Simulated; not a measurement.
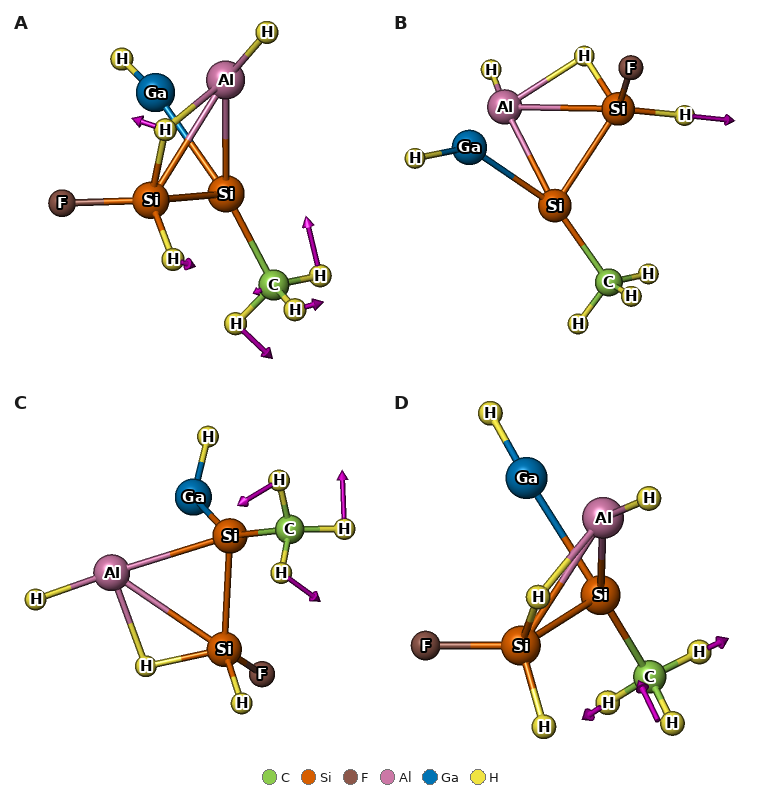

4 normal modes of one molecule or complex, as arrows. Harmonic vibrations computed with RKS PBE0-D4/def2-TZVP at a stationary point of the same level.

> Match the panels to the wavenumbers 85 cm⁻¹, 764 cm⁻¹, 2219 cm⁻¹, 3147 cm⁻¹.

A: 764 cm⁻¹, H–C–Si bending
B: 2219 cm⁻¹, Si–H stretching
C: 85 cm⁻¹, a torsion or out-of-plane motion in which bond lengths and bond angles hardly change
D: 3147 cm⁻¹, out-of-phase stretching of 3 C–H bonds

Time and hardware: the PBE0-D4/def2-TZVP vibrational analysis behind this took 1.7 min of wall time on one NVIDIA H100 GPU, with 2 threads of AMD EPYC 7R13. Shared host and GPU; development build.
